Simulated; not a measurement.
# Zr4CN3: a trial structure relaxed, part 2 of 4

Where does Zr4CN3 go from the start given, RbZn4As3 type (P4/mmm, No. 123)?

DFT PBE, scalar-relativistic, plane waves, PAW. The steps go on from the part before.

**4. A loose first relaxation**

Contents of input.yaml:

```yaml
crystal:
  lattice:
    - [4.2220663565, 0.0, 0.0]
    - [0.0, 4.2220663565, 0.0]
    - [0.0, 0.0, 6.1815575636]
  atoms:
    - { symbol: Zr, position: [0.0, 0.5, 0.254006326] }
    - { symbol: Zr, position: [0.5, 0.0, 0.254006326] }
    - { symbol: Zr, position: [0.0, 0.5, 0.745993674] }
    - { symbol: Zr, position: [0.5, 0.0, 0.745993674] }
    - { symbol: C, position: [0.0, 0.0, 0.5] }
    - { symbol: "N", position: [0.5, 0.5, 0.2249672202] }
    - { symbol: "N", position: [0.5, 0.5, 0.7750327798] }
    - { symbol: "N", position: [0.0, 0.0, 0.0] }
basis:
  ecutwfc: 420
kpoints:
  mp_grid: { grid: [4, 4, 4] }
hamiltonian:
  xc: pbe
scf:
  occupations: { method: gaussian, width: 0.1 }
  lower_state_search: "off"
output:
  forces: true
  stress: true
  eigenvalues: true
relax:
  adjacent_minimum: "off"
  f_tol: 0.04
  max_steps: 70
  cell: { stress_tol: 0.4 }
```

Command:

```
dft run input.yaml --threads 1 --pin off --max-ram 2560MiB --backend cpu --events-out ev --progress --plain --runs-dir out
```

Standard output:

```text
Warning: RAYON_NUM_THREADS=1 ignored (pool sized by the plan → 1); use --threads N
Engine: dft, aarch64-unknown-linux-gnu
Pseudopotentials: kind: paw
Pseudopotential: Zr, paw, valence charge 12, recommended cutoff 420 eV (normal), Zr.paw
Pseudopotential: C, paw, valence charge 4, recommended cutoff 420 eV (normal), C.paw
Pseudopotential: N, paw, valence charge 5, recommended cutoff 420 eV (normal), N.paw
Functional definition: PBE
  parameter kappa = 0.804
  parameter beta = 0.06672455060314922
  exchange = pbe_x(kappa = kappa, mu = beta*pi^2/3)
  correlation = pbe_c(beta = beta)
Crystal: 8 atoms, lattice volume = 110.191 Å³
Basis set: ecut = 420 eV, 2137 PW (Γ), exchange–correlation on 60×60×90 points (8 copies of the dense FFT grid, shifted against one another)
Bands: 42, of which v1, the nominal top of the filled ones, is band 34 counted from 1 (33 counted from 0)
Symmetry: 16 space group operations
Space group: P4/mmm (ITA 123), of the structure as read, at distance tolerance 4.8e-5 Å
k-points: 18 of 64
Non-local potential: Zr, projectors of the file, l = 0: 3, l = 1: 2, l = 2: 2, l = 3: 2
Non-local potential: C, projectors of the file, l = 0: 2, l = 1: 2, l = 2: 1
Non-local potential: N, projectors of the file, l = 0: 2, l = 1: 2, l = 2: 1
PAW form: soft (Blöchl's): semilocal exchange-correlation on the pseudo side does not see the compensation charge
PAW one-centre angular grid: Zr, 590 points (default); XC on 64 Gauss nodes
PAW one-centre angular grid: C, 110 points (default); XC on 64 Gauss nodes
PAW one-centre angular grid: N, 110 points (default); XC on 64 Gauss nodes
Initial density: superposition of atomic densities (neutral atoms: chi_scale 0, normalization atom), corrected by the library's trained network
Initial wavefunctions: pseudopotential atomic-orbital guess
Functional: x = pbe(κ = 0.804, μ = 0.2195149727645171), c = pbe(β = 0.06672455060314922)
SCF iter   1: F=—  HF=-18143.135398 eV  |F-HF|=—  |Δ(HF+E_count)|=         —  Δρ=1.22e-2  dr2=2.26e-1  ethr=1.77e-3  ⟨swp⟩=5.0  Hψ=2941  notcnv=0
preconditioner: auto → Resta (q_TF=auto, 2.511 Å⁻¹)  ε∞=9.0  [insulator: Δε(μ)=0.113 eV  Ē_g=7.384 eV  σ=0.100 eV  W_gap=0.52  n_scr=28 (ndim 8)  ℏωp=20.9 eV  f_vac=0.000  D(μ)=4.81/eV (n_scr^D=36)  ε∞_Penn≈9.0]
SCF iter   2: F=—  HF=-18143.091655 eV  |F-HF|=—  |Δ(HF+E_count)|=   4.37e-2  Δρ=5.53e-3  dr2=2.89e-2  ethr=3.37e-4  ⟨swp⟩=2.0  Hψ=1250  notcnv=0  defer=25
preconditioner: auto → Kerker (q_TF=auto, 2.511 Å⁻¹)  [metal: Δε(μ)=0.094 eV  Ē_g=7.285 eV  σ=0.100 eV  W_gap=0.43  n_scr=28 (ndim 8)  ℏωp=20.9 eV  f_vac=0.000  D(μ)=4.93/eV (n_scr^D=36)]
SCF iter   3: F=—  HF=-18143.088034 eV  |F-HF|=—  |Δ(HF+E_count)|=   3.62e-3  Δρ=2.94e-3  dr2=1.09e-2  ethr=4.32e-5  ⟨swp⟩=2.2  Hψ=897  notcnv=0  defer=25
SCF iter   4: F=—  HF=-18143.086043 eV  |F-HF|=—  |Δ(HF+E_count)|=   1.99e-3  Δρ=9.94e-4  dr2=1.53e-3  ethr=1.63e-5  ⟨swp⟩=2.0  Hψ=1005  notcnv=0  defer=25
SCF iter   5: F=—  HF=-18143.085829 eV  |F-HF|=—  |Δ(HF+E_count)|=   2.14e-4  Δρ=4.27e-4  dr2=1.99e-4  ethr=2.29e-6  ⟨swp⟩=2.0  Hψ=993  notcnv=0  defer=25
SCF iter   6: F=—  HF=-18143.085818 eV  |F-HF|=—  |Δ(HF+E_count)|=   1.16e-5  Δρ=1.96e-4  dr2=7.91e-5  ethr=2.97e-7  ⟨swp⟩=2.0  Hψ=1026  notcnv=0  defer=25
SCF iter   7: F=—  HF=-18143.086012 eV  |F-HF|=—  |Δ(HF+E_count)|=   1.95e-4  Δρ=5.37e-5  dr2=3.82e-6  ethr=1.18e-7  ⟨swp⟩=2.0  Hψ=953  notcnv=0  defer=32
SCF iter   8: F=—  HF=-18143.086013 eV  |F-HF|=—  |Δ(HF+E_count)|=   6.73e-7  Δρ=1.35e-5  dr2=2.41e-7  ethr=5.70e-9  ⟨swp⟩=2.1  Hψ=1031  notcnv=0  defer=33
SCF iter   9: F=-18143.086013 eV  HF=-18143.086013 eV  |F-HF|=1.82e-9  |Δ(HF+E_count)|=   3.06e-8  Δρ=2.89e-6  dr2=1.10e-8  ethr=1.49e-10  ⟨swp⟩=9.1  Hψ=2812  notcnv=0
SCF 1 converged in 9 iterations: F = -18143.086013 eV  dr2 = 1.10e-8
relax step   1: F+E_penalty+E_count = -18143.08601313 eV  Δ(F+E_penalty+E_count) = +0.000e0 eV  max|allowed force component| = 1.729e-1 eV/Å  Δτ_max = 0.0000 Å  P = +0.278 GPa  Ω = 110.191 Å³  (9 SCF iters, dr2 threshold 1.00e-7 eV, accepted)
Crystal: 8 atoms, lattice volume = 113.948 Å³
Basis set: ecut = 420 eV, 2201 PW (Γ), exchange–correlation on 60×60×90 points (8 copies of the dense FFT grid, shifted against one another)
Initial density: handed on by an earlier stage of this run
Initial wavefunctions: those handed on with the density
iter 1 solved again at ethr=1.03e-4 eV; its pass at ethr=3.10e-3 eV (dr2=6.93e-2 eV) is discarded
SCF iter   1: F=—  HF=-18143.044503 eV  |F-HF|=—  |Δ(HF+E_count)|=         —  Δρ=7.31e-3  dr2=7.02e-2  ethr=1.03e-4  ⟨swp⟩=1.4  Hψ=3989  notcnv=0
preconditioner: auto → Kerker (q_TF=auto, 2.497 Å⁻¹)  [metal: Δε(μ)=0.028 eV  Ē_g=7.257 eV  σ=0.100 eV  W_gap=0.15  n_scr=36 (ndim 8)  ℏωp=20.6 eV  f_vac=0.000  D(μ)=2.53/eV (n_scr^D=16)]
SCF iter   2: F=—  HF=-18143.033438 eV  |F-HF|=—  |Δ(HF+E_count)|=   1.11e-2  Δρ=3.97e-3  dr2=1.89e-2  ethr=1.03e-4  ⟨swp⟩=2.2  Hψ=954  notcnv=0
SCF iter   3: F=—  HF=-18143.029888 eV  |F-HF|=—  |Δ(HF+E_count)|=   3.55e-3  Δρ=1.72e-3  dr2=5.33e-3  ethr=2.82e-5  ⟨swp⟩=2.4  Hψ=1152  notcnv=0
SCF iter   4: F=—  HF=-18143.028896 eV  |F-HF|=—  |Δ(HF+E_count)|=   9.92e-4  Δρ=5.45e-4  dr2=3.42e-4  ethr=7.96e-6  ⟨swp⟩=2.0  Hψ=1005  notcnv=0
SCF iter   5: F=—  HF=-18143.028990 eV  |F-HF|=—  |Δ(HF+E_count)|=   9.43e-5  Δρ=2.44e-4  dr2=9.63e-5  ethr=5.10e-7  ⟨swp⟩=2.0  Hψ=1036  notcnv=0
SCF iter   6: F=—  HF=-18143.028993 eV  |F-HF|=—  |Δ(HF+E_count)|=   3.34e-6  Δρ=1.09e-4  dr2=2.09e-5  ethr=1.44e-7  ⟨swp⟩=2.0  Hψ=983  notcnv=0
SCF iter   7: F=—  HF=-18143.028991 eV  |F-HF|=—  |Δ(HF+E_count)|=   2.08e-6  Δρ=3.80e-5  dr2=4.82e-6  ethr=3.11e-8  ⟨swp⟩=2.0  Hψ=1069  notcnv=0
SCF iter   8: F=-18143.028990 eV  HF=-18143.028991 eV  |F-HF|=4.24e-7  |Δ(HF+E_count)|=   4.62e-7  Δρ=1.03e-5  dr2=5.58e-7  ethr=1.19e-9  ⟨swp⟩=3.7  Hψ=2610  notcnv=0
the search or the solves at the SCF's close seem to have found levels that the self-consistency loop had missed (the run counts 3). By its estimate they hold under 1e-12 electrons; where the run keeps them, the occupations were computed again with them
SCF 2 converged in 8 iterations: F = -18143.028990 eV  dr2 = 5.58e-7
relax step   2: F+E_penalty+E_count = -18143.02899025 eV  Δ(F+E_penalty+E_count) = +5.702e-2 eV  max|allowed force component| = 2.308e-1 eV/Å  Δτ_max = 0.0216 Å  P = -2.124 GPa  Ω = 113.948 Å³  energy of the carried Pulay correction = -7.315e-3 eV  (8 SCF iters, dr2 threshold 8.00e-7 eV, rejected (line search))
Crystal: 8 atoms, lattice volume = 111.386 Å³
Basis set: ecut = 420 eV, 2169 PW (Γ), exchange–correlation on 60×60×90 points (8 copies of the dense FFT grid, shifted against one another)
iter 1 solved again at ethr=3.09e-5 eV; its pass at ethr=3.10e-3 eV (dr2=2.07e-2 eV) is discarded
SCF iter   1: F=—  HF=-18143.128744 eV  |F-HF|=—  |Δ(HF+E_count)|=         —  Δρ=4.06e-3  dr2=2.11e-2  ethr=3.09e-5  ⟨swp⟩=1.5  Hψ=4008  notcnv=0
preconditioner: auto → Kerker (q_TF=auto, 2.507 Å⁻¹)  [metal: Δε(μ)=0.071 eV  Ē_g=7.270 eV  σ=0.100 eV  W_gap=0.38  n_scr=36 (ndim 8)  ℏωp=20.8 eV  f_vac=0.000  D(μ)=3.09/eV (n_scr^D=20)]
SCF iter   2: F=—  HF=-18143.125283 eV  |F-HF|=—  |Δ(HF+E_count)|=   3.46e-3  Δρ=1.91e-3  dr2=3.75e-3  ethr=3.09e-5  ⟨swp⟩=2.0  Hψ=985  notcnv=0
SCF iter   3: F=—  HF=-18143.124629 eV  |F-HF|=—  |Δ(HF+E_count)|=   6.54e-4  Δρ=7.54e-4  dr2=8.19e-4  ethr=5.60e-6  ⟨swp⟩=2.4  Hψ=1072  notcnv=0
SCF iter   4: F=—  HF=-18143.124498 eV  |F-HF|=—  |Δ(HF+E_count)|=   1.31e-4  Δρ=2.20e-4  dr2=5.77e-5  ethr=1.22e-6  ⟨swp⟩=2.1  Hψ=1003  notcnv=0
SCF iter   5: F=—  HF=-18143.124654 eV  |F-HF|=—  |Δ(HF+E_count)|=   1.57e-4  Δρ=9.54e-5  dr2=1.18e-5  ethr=8.61e-8  ⟨swp⟩=2.0  Hψ=1034  notcnv=0
SCF iter   6: F=—  HF=-18143.124655 eV  |F-HF|=—  |Δ(HF+E_count)|=   7.34e-7  Δρ=5.30e-5  dr2=3.94e-6  ethr=1.77e-8  ⟨swp⟩=2.0  Hψ=1030  notcnv=0
SCF iter   7: F=—  HF=-18143.124657 eV  |F-HF|=—  |Δ(HF+E_count)|=   1.93e-6  Δρ=1.53e-5  dr2=5.64e-7  ethr=5.88e-9  ⟨swp⟩=2.0  Hψ=1063  notcnv=0
SCF iter   8: F=—  HF=-18143.124657 eV  |F-HF|=—  |Δ(HF+E_count)|=   1.83e-8  Δρ=3.63e-6  dr2=4.99e-8  ethr=8.41e-10  ⟨swp⟩=2.1  Hψ=981  notcnv=0
SCF iter   9: F=-18143.124657 eV  HF=-18143.124657 eV  |F-HF|=8.66e-10  |Δ(HF+E_count)|=   3.64e-9  Δρ=9.13e-7  dr2=1.95e-9  ethr=7.64e-12  ⟨swp⟩=3.3  Hψ=2849  notcnv=0
SCF 3 converged in 9 iterations: F = -18143.124657 eV  dr2 = 1.95e-9
relax step   3: F+E_penalty+E_count = -18143.12465709 eV  Δ(F+E_penalty+E_count) = -3.864e-2 eV  max|allowed force component| = 7.750e-2 eV/Å  Δτ_max = 0.0330 Å  P = -0.644 GPa  Ω = 111.386 Å³  energy of the carried Pulay correction = -2.353e-3 eV  (9 SCF iters, accepted)
Crystal: 8 atoms, lattice volume = 110.925 Å³
iter 1 solved again at ethr=2.77e-6 eV; its pass at ethr=3.10e-3 eV (dr2=1.85e-3 eV) is discarded
SCF iter   1: F=—  HF=-18143.127791 eV  |F-HF|=—  |Δ(HF+E_count)|=         —  Δρ=9.61e-4  dr2=1.75e-3  ethr=2.77e-6  ⟨swp⟩=2.4  Hψ=3041  notcnv=0
preconditioner: auto → Resta (q_TF=auto, 2.508 Å⁻¹)  ε∞=9.2  [insulator: Δε(μ)=0.107 eV  Ē_g=7.301 eV  σ=0.100 eV  W_gap=0.50  n_scr=36 (ndim 8)  ℏωp=20.9 eV  f_vac=0.000  D(μ)=2.31/eV (n_scr^D=14)  ε∞_Penn≈9.2]
SCF iter   2: F=—  HF=-18143.127509 eV  |F-HF|=—  |Δ(HF+E_count)|=   2.82e-4  Δρ=4.20e-4  dr2=2.29e-4  ethr=2.62e-6  ⟨swp⟩=2.0  Hψ=992  notcnv=0
SCF iter   3: F=—  HF=-18143.127614 eV  |F-HF|=—  |Δ(HF+E_count)|=   1.04e-4  Δρ=1.98e-4  dr2=6.51e-5  ethr=3.41e-7  ⟨swp⟩=2.1  Hψ=973  notcnv=0
SCF iter   4: F=—  HF=-18143.127603 eV  |F-HF|=—  |Δ(HF+E_count)|=   1.06e-5  Δρ=7.88e-5  dr2=8.61e-6  ethr=9.72e-8  ⟨swp⟩=2.0  Hψ=1035  notcnv=0
SCF iter   5: F=-18143.127602 eV  HF=-18143.127602 eV  |F-HF|=5.41e-8  |Δ(HF+E_count)|=   1.17e-6  Δρ=2.85e-5  dr2=6.66e-7  ethr=1.19e-9  ⟨swp⟩=3.7  Hψ=2872  notcnv=0
SCF 4 converged in 5 iterations: F = -18143.127602 eV  dr2 = 6.66e-7
relax step   4: F+E_penalty+E_count = -18143.12760174 eV  Δ(F+E_penalty+E_count) = -2.945e-3 eV  max|allowed force component| = 4.989e-2 eV/Å  Δτ_max = 0.0081 Å  P = +0.099 GPa  Ω = 110.925 Å³  energy of the carried Pulay correction = -1.449e-3 eV  (5 SCF iters, dr2 threshold 8.00e-7 eV, accepted)
Crystal: 8 atoms, lattice volume = 110.916 Å³
iter 1 solved again at ethr=7.53e-7 eV; its pass at ethr=3.10e-3 eV (dr2=5.05e-4 eV) is discarded
SCF iter   1: F=—  HF=-18143.127892 eV  |F-HF|=—  |Δ(HF+E_count)|=         —  Δρ=7.20e-4  dr2=5.27e-4  ethr=7.53e-7  ⟨swp⟩=2.0  Hψ=3040  notcnv=0
preconditioner: auto → Resta (q_TF=auto, 2.508 Å⁻¹)  ε∞=9.2  [insulator: Δε(μ)=0.112 eV  Ē_g=7.301 eV  σ=0.100 eV  W_gap=0.51  n_scr=36 (ndim 8)  ℏωp=20.9 eV  f_vac=0.000  D(μ)=2.16/eV (n_scr^D=14)  ε∞_Penn≈9.2]
SCF iter   2: F=—  HF=-18143.127826 eV  |F-HF|=—  |Δ(HF+E_count)|=   6.60e-5  Δρ=3.79e-4  dr2=1.18e-4  ethr=7.53e-7  ⟨swp⟩=2.1  Hψ=877  notcnv=0
SCF iter   3: F=—  HF=-18143.127934 eV  |F-HF|=—  |Δ(HF+E_count)|=   1.08e-4  Δρ=1.60e-4  dr2=3.66e-5  ethr=1.77e-7  ⟨swp⟩=2.0  Hψ=1051  notcnv=0
SCF iter   4: F=—  HF=-18143.127929 eV  |F-HF|=—  |Δ(HF+E_count)|=   4.59e-6  Δρ=4.04e-5  dr2=1.42e-6  ethr=5.46e-8  ⟨swp⟩=2.0  Hψ=1040  notcnv=0
SCF iter   5: F=—  HF=-18143.127929 eV  |F-HF|=—  |Δ(HF+E_count)|=   1.11e-8  Δρ=1.50e-5  dr2=2.14e-7  ethr=2.12e-9  ⟨swp⟩=2.0  Hψ=1044  notcnv=0
SCF iter   6: F=-18143.127929 eV  HF=-18143.127929 eV  |F-HF|=1.33e-9  |Δ(HF+E_count)|=   1.12e-8  Δρ=3.25e-6  dr2=9.85e-9  ethr=2.32e-10  ⟨swp⟩=4.1  Hψ=2240  notcnv=0
SCF 5 converged in 6 iterations: F = -18143.127929 eV  dr2 = 9.85e-9
relax step   5: F+E_penalty+E_count = -18143.12792908 eV  Δ(F+E_penalty+E_count) = -3.273e-4 eV  max|allowed force component| = 3.097e-2 eV/Å  Δτ_max = 0.0094 Å  P = +0.053 GPa  Ω = 110.916 Å³  energy of the carried Pulay correction = -1.430e-3 eV  (6 SCF iters, dr2 threshold 1.56e-7 eV, accepted)
Initial wavefunctions: pseudopotential atomic-orbital guess (no wavefunctions were taken with the density)
iter 1 solved again at ethr=1.37e-8 eV; its pass at ethr=3.10e-3 eV (dr2=9.19e-6 eV) is discarded
SCF iter   1: F=—  HF=-18143.130165 eV  |F-HF|=—  |Δ(HF+E_count)|=         —  Δρ=9.48e-5  dr2=1.08e-6  ethr=1.37e-8  ⟨swp⟩=3.4  Hψ=5124  notcnv=0
preconditioner: auto → Resta (q_TF=auto, 2.508 Å⁻¹)  ε∞=9.2  [insulator: Δε(μ)=0.110 eV  Ē_g=7.301 eV  σ=0.100 eV  W_gap=0.51  n_scr=36 (ndim 8)  ℏωp=20.9 eV  f_vac=0.000  D(μ)=2.18/eV (n_scr^D=14)  ε∞_Penn≈9.2]
SCF iter   2: F=—  HF=-18143.130294 eV  |F-HF|=—  |Δ(HF+E_count)|=   1.28e-4  Δρ=4.93e-5  dr2=2.84e-7  ethr=1.61e-9  ⟨swp⟩=2.0  Hψ=1285  notcnv=0
SCF iter   3: F=—  HF=-18143.130296 eV  |F-HF|=—  |Δ(HF+E_count)|=   2.19e-6  Δρ=1.15e-5  dr2=7.38e-8  ethr=4.25e-10  ⟨swp⟩=2.0  Hψ=1072  notcnv=0
SCF iter   4: F=-18143.130296 eV  HF=-18143.130296 eV  |F-HF|=1.16e-10  |Δ(HF+E_count)|=   6.46e-8  Δρ=1.93e-6  dr2=2.55e-9  ethr=7.64e-12  ⟨swp⟩=4.1  Hψ=2973  notcnv=0
SCF 6 converged in 4 iterations: F = -18143.130296 eV  dr2 = 2.55e-9
relax step   6: F+E_penalty+E_count = -18143.13029578 eV  Δ(F+E_penalty+E_count) = -2.367e-3 eV  max|allowed force component| = 3.111e-2 eV/Å  Δτ_max = 0.0000 Å  P = +0.083 GPa  Ω = 110.916 Å³  stress off target by 1.05e-1 GPa  SCF on the basis re-selected at this cell (its energy is not comparable with the rows above)  (4 SCF iters)
basis re-selected at this cell: Δ(F+E_penalty+E_count) = -2.367e-3 eV, ΔP = +0.030 GPa vs the last step (what re-selecting the basis moved, of the pressure what is left beyond the Pulay correction that the steps carried, after the strain that the cell walked since its last selection, with what the two solves' SCF thresholds leave and, on support functions, any second-order correction that the steps lacked; it is no measure of the basis error at this ecutwfc). This SCF's stress stands 1.05e-1 GPa from its target on what of the cell is left free (relax.cell.stress_tol is 4.00e-1 GPa) and its largest allowed force component is 3.11e-2 eV/Å (relax.f_tol is 4.00e-2 eV/Å): within both
SCF converged after 4 iterations
Free energy (F): -18143.130296 eV
Harris-Foulkes:  -18143.130296 eV  (|F-HF|=1.16e-10)
Internal energy: -18143.119414 eV  (E = F + TS)
E sigma→0 (E₀):  -18143.124855 eV
Entropy (-TS):   -0.010881 eV (-1.360 meV/atom)
Fermi energy:    14.233393 eV
--- Per-component energies (eV) ---
  E_band       = -271.473537
  E_kinetic    = 1814.482357
  E_local      = -2956.563999  (includes V_loc(G=0)·N_el)
  E_nonlocal   = 477.580769
  E_hartree    = 915.497214
  E_xc         = -878.395638
  E_vxc        = -1057.044233  (∫ρ·V_xc dr)
  E_paw        = -12293.677331  (= ΣΔE_a)
  E_vpaw       = -380.923665  (= ΣTr[D̂ρ^β])
  E_aug_tail   = 0.000387  (compensation charges beyond the density's cutoff)
  E_ewald      = -5222.043173
  E_smearing   = -0.010881  (= −TS)
  E_closure    = -0.000000  (closes the sum)
  Σ components = -18143.130296   (vs F -18143.130296, Δ=0.00e0)
--- Forces (eV/Å), atoms counted from 1 ---
  atom   1  Zr     0.00000000     0.00000000     0.03111221
  atom   2  Zr     0.00000000     0.00000000     0.03111221
  atom   3  Zr     0.00000000     0.00000000    -0.03111221
  atom   4  Zr     0.00000000     0.00000000    -0.03111221
  atom   5  C     -0.00000000    -0.00000000     0.00000000
  atom   6  N      0.00000000     0.00000000    -0.00152431
  atom   7  N      0.00000000     0.00000000     0.00152431
  atom   8  N     -0.00000000    -0.00000000     0.00000000
  max |Σ_I F_I| component: 2.08e-17 eV/Å
--- Stress (GPa, compression-positive) ---
        0.105001       0.000000       0.000000
        0.000000       0.105001       0.000000
        0.000000       0.000000       0.038498
  P = ⅓ Tr σ = 0.0828 GPa (0.828 kbar)
--- Band table (eV; the first three rows and the last of 18) ---
  k-point 0: bands = ["-34.8362", "-34.7738", "-34.5918", "-34.5353", "-13.3192", "-13.3192", "-13.3014", "-13.2304", "-13.2304", "-12.9793", "-12.6367", "-12.4226", "-12.3846", "-12.3846", "-12.3267", "-12.3267", "-0.7734", "-0.2436", "0.7882", "4.4892", "8.6842", "9.9173", "9.9173", "10.3839", "11.9582", "11.9582", "12.1359", "12.1742", "12.6200", "12.6200", "12.7788", "12.9068", "12.9068", "13.1601", "13.7709", "14.0067", "15.9288", "15.9288", "16.2747", "16.2747", "16.9080", "18.5890"]
  k-point 1: bands = ["-34.8276", "-34.7825", "-34.5841", "-34.5431", "-13.3067", "-13.3067", "-13.2431", "-13.2431", "-13.2113", "-12.9038", "-12.7359", "-12.5039", "-12.3766", "-12.3766", "-12.3348", "-12.3348", "-0.7232", "-0.2974", "0.8255", "4.3340", "9.2229", "10.1264", "10.1264", "10.5857", "11.6657", "11.6657", "11.7299", "12.2528", "12.6120", "12.6120", "12.6830", "12.7801", "12.7801", "13.0326", "13.7278", "14.3236", "16.0926", "16.0926", "16.6252", "16.6252", "17.3328", "18.0296"]
  k-point 2: bands = ["-34.8119", "-34.7984", "-34.5701", "-34.5572", "-13.2824", "-13.2824", "-13.2678", "-13.2678", "-13.0301", "-12.9264", "-12.7574", "-12.6559", "-12.3614", "-12.3614", "-12.3502", "-12.3502", "-0.6558", "-0.3684", "0.8643", "4.1903", "10.3736", "10.4719", "10.4851", "10.4851", "11.0554", "11.1928", "11.1928", "12.3657", "12.4190", "12.4997", "12.6318", "12.6318", "12.6889", "12.6889", "14.5614", "15.7155", "15.9154", "16.1030", "16.4502", "16.4502", "16.6637", "16.6637"]
  k-point 17: bands = ["-34.6880", "-34.6880", "-34.6748", "-34.6748", "-13.7344", "-13.7290", "-13.3802", "-13.3654", "-12.8821", "-12.8821", "-12.7761", "-12.7761", "-12.2401", "-12.2288", "-12.1987", "-12.1891", "1.0122", "1.6148", "2.0547", "4.6422", "8.4171", "8.4171", "8.6170", "8.6170", "9.8117", "10.0428", "10.9393", "10.9393", "11.1698", "11.2470", "11.2470", "12.0773", "14.7814", "14.7814", "14.8624", "14.8624", "17.4854", "17.5664", "17.7328", "17.8695", "17.8711", "18.0136"]
--- Relaxed structure (5 steps of the walk, 4 accepted, 1 SCFs on fresh bases) ---
  F+E_penalty+E_count = -18143.13029578 eV   max|allowed force component| = 3.111e-2 eV/Å   (the final SCF, on the basis selected at the relaxed cell)
  cell:  # Å, volume = 110.9160 Å³
    - [4.196645263500908, 1.8020982709203838e-34, 0.0]
    - [1.8020982709203838e-34, 4.196645263500908, 0.0]
    - [0.0, 0.0, 6.29781196060582]
  atoms:
    - { symbol: Zr, position: [-4.3989859880811154e-37, 0.5, 0.2547543420993521] }
    - { symbol: Zr, position: [0.5, -7.238837701905674e-38, 0.2547543420993521] }
    - { symbol: Zr, position: [-4.3989859880811154e-37, 0.5, 0.7452456579006479] }
    - { symbol: Zr, position: [0.5, -2.7841683468869003e-38, 0.7452456579006479] }
    - { symbol: C, position: [-8.352505040660324e-38, -7.238837701905614e-38, 0.49999999999999994] }
    - { symbol: N, position: [0.5, 0.5, 0.21679775665605194] }
    - { symbol: N, position: [0.5, 0.5, 0.7832022433439477] }
    - { symbol: N, position: [9.466172379415035e-38, -7.238837701905614e-38, 1.4031443193150034e-19] }
```

It took 39 s on 1 thread of Arm Neoverse V2, shared host; peak memory 0.4 GiB.

Relaxation path:

| step | E - E(step 1) (eV/cell) | largest force component (eV/Å) | pressure (GPa) | volume (Å³) |
| --- | --- | --- | --- | --- |
| 1 | 0.0000 | 0.1729 | 0.28 | 110.19 |
| 2 | 0.0570 | 0.2308 | -2.12 | 113.95 |
| 3 | -0.0386 | 0.0775 | -0.64 | 111.39 |
| 4 | -0.0416 | 0.0499 | 0.10 | 110.93 |
| 5 | -0.0419 | 0.0310 | 0.05 | 110.92 |
| 6 | -0.0443 | 0.0311 | 0.08 | 110.92 |

Step 1 is the start. Step 6 repeats the geometry before it on a plane-wave basis chosen anew for that cell, so its energy need not be comparable with the rows above. Step 2 was tried and not accepted.

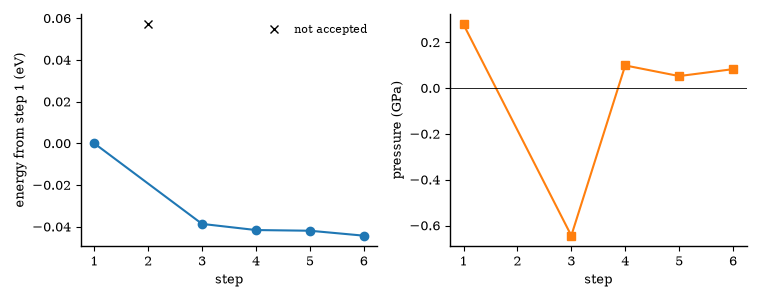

Energy and pressure along the relaxation.

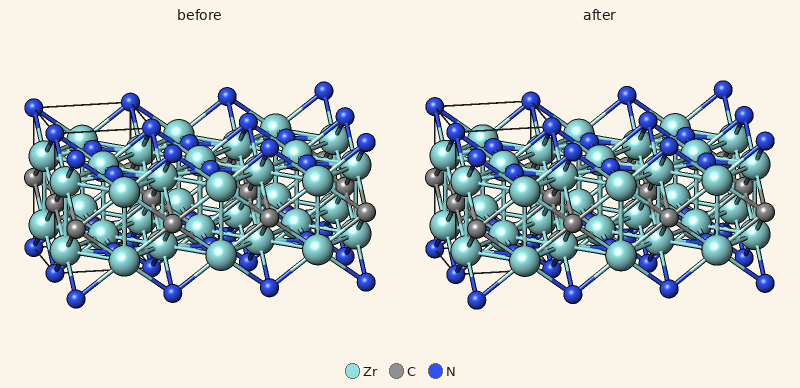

Before and after, at one scale.

|  | before | after | change |
| --- | --- | --- | --- |
| a (Å) | 4.222 | 4.197 | -0.6 % |
| b (Å) | 4.222 | 4.197 | -0.6 % |
| c (Å) | 6.182 | 6.298 | +1.9 % |
| volume (Å³/atom) | 13.77 | 13.86 | +0.7 % |
| shortest distance (Å) | 2.119 | 2.112 | -0.3 % |
| space group (0.01 Å) | P4/mmm | P4/mmm | same |

Forces and stress were held to the start's 16 operations: a distortion of lower symmetry was not tested.

[end of part 2 of 4]
